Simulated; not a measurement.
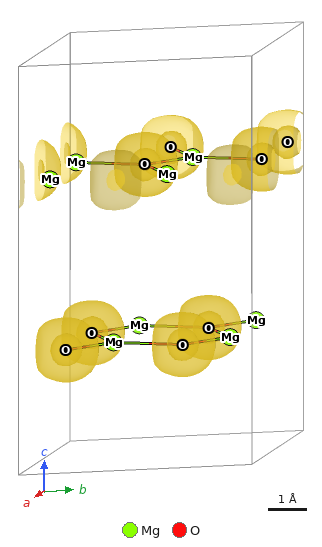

Figure. MgO (slab). Isosurface of the ELF at 0.75 (yellow), seen slightly off an axis. Only the valence region is drawn (cores and ρ < 0.01 e/Å³ removed). Sticks mark near contacts.

A point of a scan over the structure, not its minimum; PAW files of the earlier set (soft_1).

Method: DFT PBE+D3(BJ), scalar-relativistic, plane waves, PAW.

In a PAW calculation such maps are meaningful between the atoms, not at the nuclei.

```
CELL_PARAMETERS angstrom
3.29452 0.00000 0.00000
-1.64726 2.85314 0.00000
0.00000 0.00000 17.50000
ATOMIC_POSITIONS crystal
Mg 0.33333 0.66667 0.25714
O 0.66667 0.33333 0.25714
Mg 0.77778 0.22222 0.52571
O 0.11111 0.88889 0.52571
```

### Describe the localisation domains.

At this value the surface marks out two regions wrapped around O (the valence shell of each), counted in one cell of 4 atoms. Counts are for one cell; the picture repeats the cell along the surface. Profiles from the grid: Mg–O (1.90 Å): the ELF peaks at about 0.85 in the valence shell of O, 0.7 Å from its nucleus, and is about 0.40 at the midpoint: a largely ionic contact.

### Does the calculation give a band gap?

It is gapped, with a Kohn–Sham gap of 3.0 eV on the k-point mesh, an upper bound to the gap of this method.

Time and hardware: the PBE+D3(BJ) single point behind this (4 atoms in its input) took 4.9 s of wall time on one thread of Intel Xeon 6975P-C (Granite Rapids), with a peak memory of 0.43 GiB. Command: `dft run input.yaml --threads 1 --pin off --max-ram 3072MiB --backend cpu --events-out ev --progress --plain --runs-dir out`. The host was shared with other jobs. The program was a development build.
